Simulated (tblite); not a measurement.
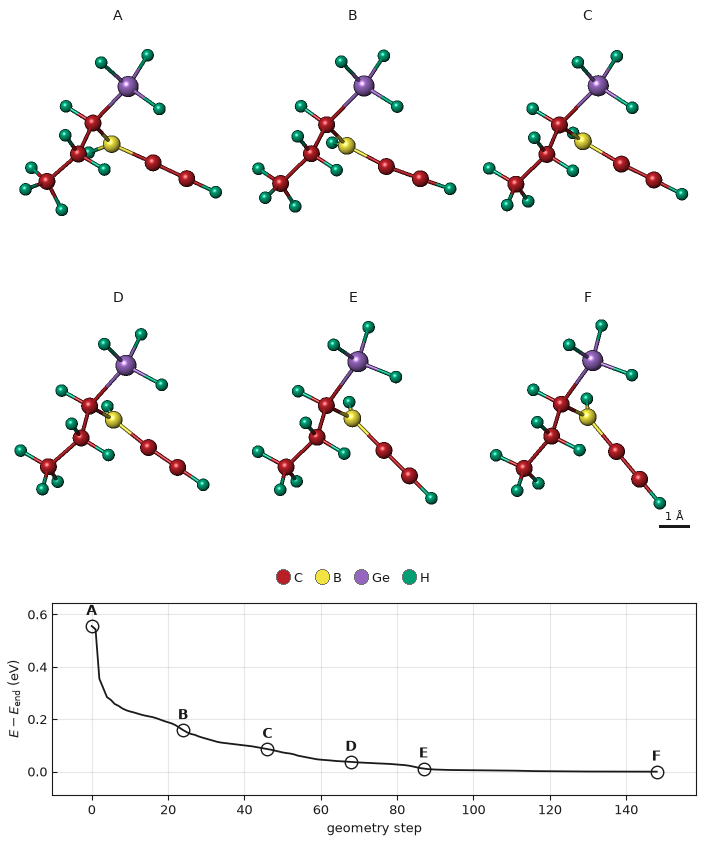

Frames of a relaxation of C$_{5}$H$_{11}$BGe, marked on the history of the run. The picture is a ball-and-stick view, seen at a tilt.

Computed with tblite, GFN2-xTB geometry optimisation, gas phase. 

**What happens along the run?**

The largest move after the best rigid fit is that of an H atom, 1.53 Å. Largest moves by element: H 1.53 Å, C 0.89 Å, B 0.36 Å, Ge 0.33 Å. Near-neighbour distances that change, for instance: C–Ge 1.931 → 2.002 Å, Ge–H 1.552 → 1.504 Å, C–H 1.132 → 1.097 Å, C–C 1.240 → 1.206 Å. Bond angles that change, for instance: B–C–Ge 115.3° → 104.2°, B–C–C 111.2° → 117.6°, C–C–H 104.1° → 110.1°. Among other motions, groups turn about C–C by about 30°. Over 148 geometry steps the energy falls by 0.556 eV. From step 0 to 24: an H atom moves most (0.47 Å), energy −0.398 eV. From step 24 to 46: an H atom moves most (0.38 Å), energy −0.072 eV. From step 46 to 68: an H atom moves most (0.51 Å), energy −0.049 eV. From step 68 to 87: an H atom moves most (0.55 Å), energy −0.025 eV. From step 87 to 148: an H atom moves most (0.28 Å), energy −0.012 eV.

Timing: the GFN2-xTB geometry optimisation behind this (18 atoms in its input) took 1.6 s of wall time on one thread of Arm Neoverse N1, with a peak memory of 0.18 GiB. The host was shared with other jobs, which can slow a run.
